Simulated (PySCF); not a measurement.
## Geometry relaxation, with input and output: CH7BClNSi

CH7BClNSi, computed with PBE0-D3(BJ)/def2-SVP geometry optimisation, gas phase (PySCF 2.14.0).

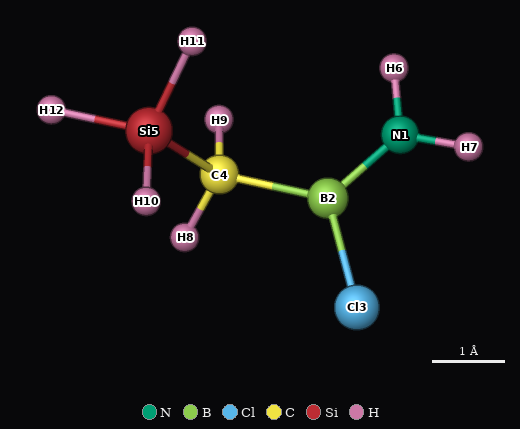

The structure as given in the input (ball-and-stick view, seen at a tilt; atoms are numbered from 1 in the order of the input). Bond lengths as drawn: B–C 1.60 Å, B–Cl 1.75 Å, B–N 1.36 Å, C–H 1.08 to 1.11 Å, C–Si 1.88 Å, H–N 1.02 Å and H–Si 1.44 to 1.48 Å.

Input:
```
{"job": {"xc": "PBE0", "basis": "def2-SVP", "d3": "d3bj", "grid": 1, "shake": 0.01, "kind": "geom"}, "charge": 0, "multiplicity": 1}
N     -1.993430     0.316600     0.397210
B     -1.020220    -0.544270     0.005390
Cl    -1.398070    -1.610200    -1.332200
C      0.441370    -0.557540     0.666860
Si     1.664440     0.470560    -0.332170
H     -1.913660     1.009960     1.138940
H     -2.906500     0.381960    -0.050570
H      0.817350    -1.568560     0.727150
H      0.374500    -0.164310     1.707450
H      1.801220    -0.036270    -1.673890
H      1.210040     1.870870    -0.347360
H      2.962640     0.402930     0.378320
```

The first line tells a small driver script what to run in PySCF; the rest is the geometry in Å.

Hardware: 1 CPU thread, shared host.

Launched with:
```bash
OMP_NUM_THREADS=1 python <driver script> task.json out
```

What the program printed:
```
step   0  E = -870.97606109  max force = 0.038695
step   1  E = -870.97949389  max force = 0.013594
step   2  E = -870.98026944  max force = 0.007891
step   3  E = -870.98102848  max force = 0.003685
step   4  E = -870.98112637  max force = 0.001799
step   5  E = -870.98120715  max force = 0.000882
step   6  E = -870.98122653  max force = 0.000590
step   7  E = -870.98123237  max force = 0.000208
optimisation converged
```

Trajectory as extended XYZ (Å, eV, eV/Å), 8 frames, from step=0 to step=7:
```
12
Properties=species:S:1:pos:R:3:forces:R:3 step=0 energy=-23700.46581
N    -1.9934    0.3166    0.3972   -1.8162   1.6510   0.7222
B    -1.0202   -0.5443    0.0054    1.9898  -0.4955   0.3845
Cl   -1.3981   -1.6102   -1.3322   -0.0665  -0.6007  -0.6707
C     0.4414   -0.5575    0.6669   -1.2702   0.6503  -0.0369
Si    1.6644    0.4706   -0.3322   -0.2400  -0.1496   1.2638
H    -1.9137    1.0100    1.1389    0.2670  -0.3097  -0.1539
H    -2.9065    0.3820   -0.0506    0.3115  -0.2103  -0.0029
H     0.8174   -1.5686    0.7271    0.2889  -0.7163  -0.0068
H     0.3745   -0.1643    1.7074    0.1640  -0.0267  -0.3730
H     1.8012   -0.0363   -1.6739    0.1065  -0.3220  -0.9921
H     1.2100    1.8709   -0.3474   -0.0969   0.4514  -0.1135
H     2.9626    0.4029    0.3783    0.3620   0.0782  -0.0207
12
Properties=species:S:1:pos:R:3:forces:R:3 step=1 energy=-23700.55922
N    -2.0310    0.2686    0.6402    0.6990  -0.6018  -0.0136
B    -1.0293   -0.5650    0.1288   -0.2756  -0.0605  -0.5416
Cl   -1.4779   -1.6689   -1.2296    0.0441   0.2130   0.2672
C     0.4642   -0.5367    0.5879    0.1254  -0.1785   0.0119
Si    1.5878    0.4971   -0.5233    0.0686  -0.0179  -0.1266
H    -1.8256    0.7675    1.4869   -0.1708   0.3919   0.2783
H    -3.0043    0.1572    0.4172   -0.2781   0.0710  -0.1084
H     0.8766   -1.5636    0.5937   -0.0418   0.1304  -0.0323
H     0.5824   -0.1324    1.6032   -0.0330   0.0720   0.1508
H     1.6661   -0.0491   -1.9153   -0.0719   0.0039   0.0742
H     1.1013    1.9101   -0.5926   -0.0299  -0.0105   0.0107
H     2.9800    0.5212    0.0293   -0.0361  -0.0129   0.0294
12
Properties=species:S:1:pos:R:3:forces:R:3 step=2 energy=-23700.58033
N    -2.0018    0.2477    0.6783   -0.4058  -0.1721  -0.0005
B    -1.0087   -0.5724    0.1399    0.0829   0.1909   0.0372
Cl   -1.4797   -1.6447   -1.2208   -0.0034   0.0918   0.1261
C     0.4871   -0.5543    0.5947    0.0769  -0.0559   0.1079
Si    1.5860    0.4917   -0.5251    0.0211  -0.0040  -0.0242
H    -1.9378    0.8612    1.4818    0.3618  -0.1081  -0.0899
H    -2.9566    0.1489    0.3593   -0.0561   0.0396  -0.1105
H     0.9001   -1.5766    0.5791    0.0125   0.0101  -0.0099
H     0.6089   -0.1604    1.6193   -0.0566   0.0001  -0.0350
H     1.6229   -0.0486   -1.9169   -0.0288  -0.0014   0.0032
H     1.0848    1.9005   -0.5699   -0.0036   0.0037  -0.0039
H     2.9850    0.5129    0.0065   -0.0008   0.0052  -0.0005
12
Properties=species:S:1:pos:R:3:forces:R:3 step=3 energy=-23700.60098
N    -2.0071    0.2345    0.6693   -0.1895   0.0017   0.1652
B    -1.0054   -0.5742    0.1370   -0.0262   0.0453  -0.0717
Cl   -1.4825   -1.6383   -1.2199    0.0366  -0.0356  -0.0280
C     0.4881   -0.5557    0.6025    0.0019   0.0062   0.1073
Si    1.5802    0.4920   -0.5220    0.0045   0.0109  -0.0040
H    -1.8755    0.8380    1.4726    0.0601  -0.0410  -0.1077
H    -2.9672    0.1798    0.3464    0.1355   0.0370   0.0095
H     0.9055   -1.5752    0.5876    0.0071  -0.0199   0.0030
H     0.5988   -0.1592    1.6277   -0.0293  -0.0112  -0.0481
H     1.6069   -0.0558   -1.9099   -0.0109  -0.0033  -0.0131
H     1.0684    1.8972   -0.5704    0.0047   0.0044  -0.0040
H     2.9802    0.5228    0.0055    0.0055   0.0055  -0.0083
12
Properties=species:S:1:pos:R:3:forces:R:3 step=4 energy=-23700.60365
N    -2.0008    0.2301    0.6747   -0.0244  -0.0925   0.0016
B    -1.0099   -0.5809    0.1270    0.0612  -0.0187  -0.0389
Cl   -1.4504   -1.6525   -1.2353   -0.0646   0.0388   0.0066
C     0.4789   -0.5602    0.6073    0.0410   0.0059   0.0417
Si    1.5675    0.4914   -0.5194   -0.0059  -0.0093   0.0098
H    -1.8168    0.8326    1.4655   -0.0564   0.0383  -0.0240
H    -2.9604    0.2206    0.3541    0.0317   0.0313   0.0151
H     0.9004   -1.5783    0.5959    0.0066  -0.0054   0.0080
H     0.5756   -0.1617    1.6315    0.0020   0.0043  -0.0032
H     1.5898   -0.0619   -1.9057   -0.0004   0.0010  -0.0075
H     1.0478    1.8937   -0.5732    0.0036   0.0031   0.0007
H     2.9687    0.5331    0.0039    0.0054   0.0033  -0.0098
12
Properties=species:S:1:pos:R:3:forces:R:3 step=5 energy=-23700.60584
N    -2.0029    0.2241    0.6771    0.0419  -0.0370   0.0453
B    -1.0058   -0.5812    0.1318    0.0181  -0.0047  -0.0279
Cl   -1.4649   -1.6400   -1.2336   -0.0010  -0.0103  -0.0192
C     0.4850   -0.5624    0.6123   -0.0121  -0.0010  -0.0053
Si    1.5692    0.4899   -0.5190   -0.0082  -0.0064   0.0021
H    -1.8288    0.8392    1.4596   -0.0262   0.0415   0.0103
H    -2.9570    0.2187    0.3437   -0.0151   0.0116  -0.0111
H     0.9068   -1.5805    0.5996   -0.0008  -0.0013   0.0068
H     0.5826   -0.1641    1.6361   -0.0020   0.0068   0.0045
H     1.5827   -0.0629   -1.9059    0.0009   0.0016  -0.0021
H     1.0493    1.8923   -0.5701    0.0027   0.0005   0.0024
H     2.9740    0.5329   -0.0054    0.0018  -0.0013  -0.0058
12
Properties=species:S:1:pos:R:3:forces:R:3 step=6 energy=-23700.60637
N    -2.0019    0.2216    0.6817   -0.0012  -0.0092   0.0304
B    -1.0040   -0.5810    0.1333    0.0006   0.0079  -0.0038
Cl   -1.4648   -1.6350   -1.2356    0.0053  -0.0091  -0.0136
C     0.4862   -0.5633    0.6145   -0.0051  -0.0022  -0.0058
Si    1.5686    0.4877   -0.5197   -0.0027  -0.0026  -0.0010
H    -1.8335    0.8450    1.4595   -0.0023   0.0088  -0.0047
H    -2.9538    0.2204    0.3402    0.0043   0.0041  -0.0045
H     0.9076   -1.5816    0.6024   -0.0003  -0.0009   0.0063
H     0.5835   -0.1641    1.6380   -0.0016   0.0047  -0.0023
H     1.5768   -0.0645   -1.9069    0.0002   0.0011  -0.0006
H     1.0502    1.8908   -0.5688    0.0016   0.0002   0.0025
H     2.9756    0.5299   -0.0121    0.0013  -0.0027  -0.0028
12
Properties=species:S:1:pos:R:3:forces:R:3 step=7 energy=-23700.60653
N    -2.0023    0.2187    0.6869   -0.0025   0.0001   0.0049
B    -1.0037   -0.5803    0.1343   -0.0032   0.0050   0.0078
Cl   -1.4625   -1.6304   -1.2388    0.0032  -0.0017  -0.0046
C     0.4862   -0.5632    0.6163   -0.0032  -0.0012  -0.0107
Si    1.5678    0.4851   -0.5211    0.0013  -0.0015  -0.0018
H    -1.8329    0.8481    1.4598    0.0026  -0.0012   0.0001
H    -2.9519    0.2247    0.3393    0.0009  -0.0014  -0.0013
H     0.9070   -1.5819    0.6062   -0.0006  -0.0004   0.0053
H     0.5829   -0.1620    1.6391    0.0006   0.0044  -0.0013
H     1.5705   -0.0670   -1.9083   -0.0002   0.0010   0.0001
H     1.0522    1.8893   -0.5685    0.0010   0.0000   0.0021
H     2.9769    0.5249   -0.0189    0.0002  -0.0032  -0.0005
```

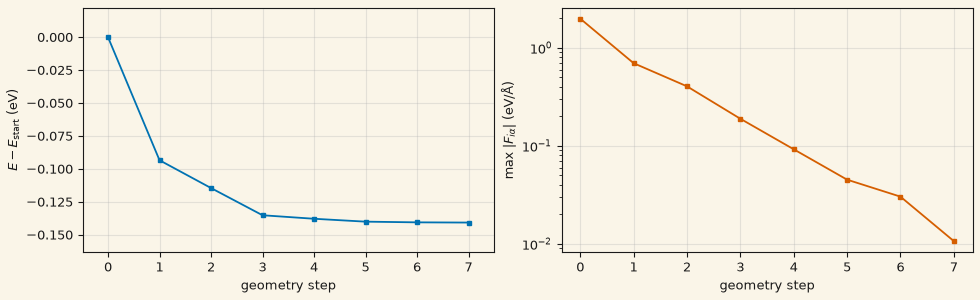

Progress of the relaxation, step by step (steps are counted from 0).

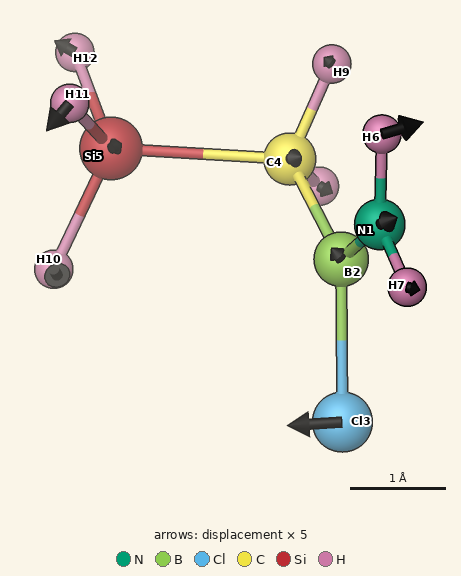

The starting structure with the displacements as black arrows, magnified 5 times (ball-and-stick view, seen at a tilt). The two geometries are laid on each other by the best rigid fit. The atom that moves furthest after the best rigid fit is Cl3 (0.12 Å). By element the largest moves are Cl 0.12 Å, H 0.10 Å, N 0.06 Å, C 0.04 Å, B 0.04 Å, Si 0.03 Å. Among the contacts that change: Si5–H10 1.441 → 1.493 Å, B2–C4 1.604 → 1.566 Å, B2–Cl3 1.752 → 1.788 Å, N1–B2 1.357 → 1.393 Å. Among the angles that change: H6–N1–H7 110.3° → 114.6°, C4–Si5–H12 106.8° → 110.6°, B2–N1–H6 125.9° → 122.7°. The energy falls by 0.141 eV in 7 geometry steps. The largest force component goes from 2 to 0.011 eV/Å. (Atoms are counted from 1 in the order of the input.)

Summary:

- outcome: converged
- total energy: −870.981232 hartree
- dipole moment: 2.75 D
- point group: C1
- wall time: 38 s
- peak memory: 0.47 GiB

Hardware used: one thread of Arm Neoverse V1. The machine was shared with other jobs.
